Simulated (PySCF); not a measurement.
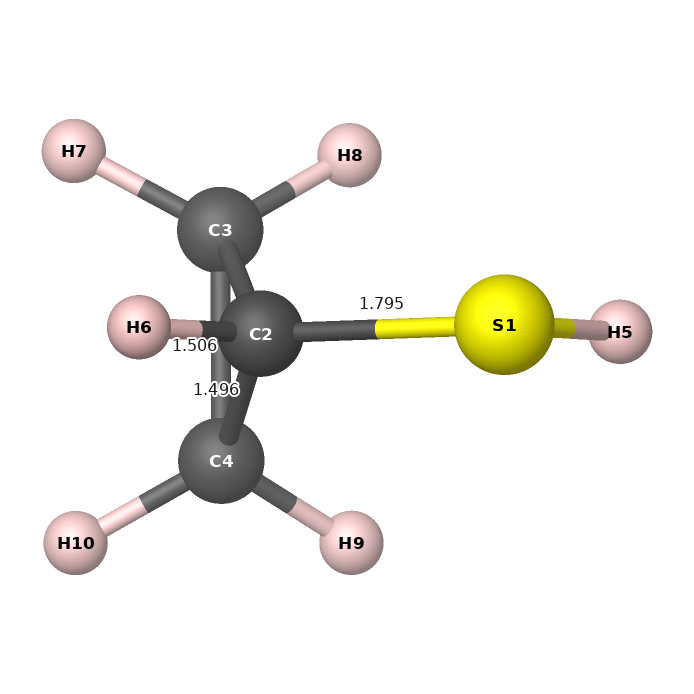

The numbers beside the sticks are distances in Å. Sticks don't show bond order. Computed geometry: PBE0-D3(BJ)/def2-SVP optimisation. No frequency run is at hand to confirm it as a minimum.

Q: Assign a bond order to each marked bond.

A: S1–C2 single; C2–C4 single; C3–C4 single.

Q: Give the structure as SMILES.

A: SC1CC1

The PBE0-D3(BJ)/def2-SVP geometry optimisation behind this (10 atoms in its input) took 16 s of wall time on one thread (processor not recorded).
